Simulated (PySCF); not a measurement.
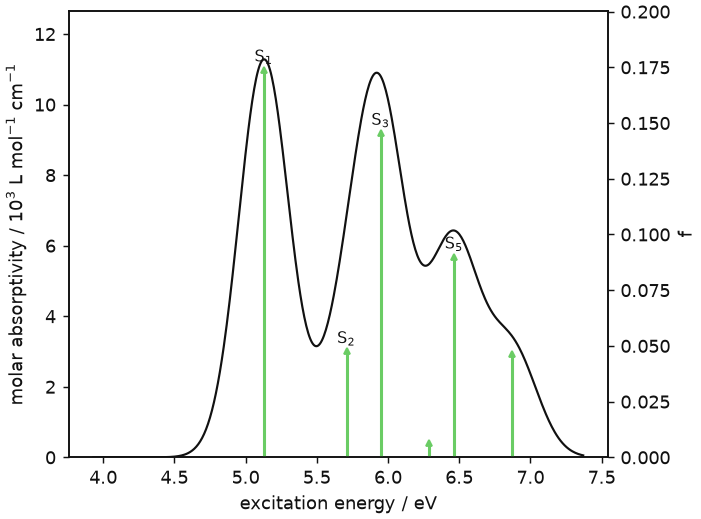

Computed absorption of CH₇B₂OP, SMILES BPBOC. Vertical TDDFT excitations, PBE0/def2-SVPD in PySCF, at a GFN2-xTB geometry (no frequency check), gas phase. Only the first 6 singlet excitations are included; each is broadened by a Gaussian of 1/e half-width 0.25 eV. Sticks give oscillator strengths (right axis).

### Where is the maximum of the broadened curve, and how high is it?

At about 5.1 eV (242 nm), with ε near 11000 L mol⁻¹ cm⁻¹.

### Does any vertical transition fall in the visible?

No singlet lies below 3.1 eV (beyond 400 nm), so at this level no vertical transition falls in the visible.

### Where is the lowest singlet, and is it bright?

S1 lies at 5.13 eV (242 nm) with f = 0.174, mainly HOMO → LUMO (88 %); it is bright.

Caveats: the tight-binding geometry is rougher than a DFT one and adds to the error; one conformer of a flexible molecule; core orbitals are frozen in the response.

Time and hardware: the TDDFT PBE0/def2-SVPD run behind this (12 atoms in its input) took 13 s of wall time on one thread of Arm Neoverse V1, with a peak memory of 0.7 GiB. The host was shared with other jobs, which can slow a run.
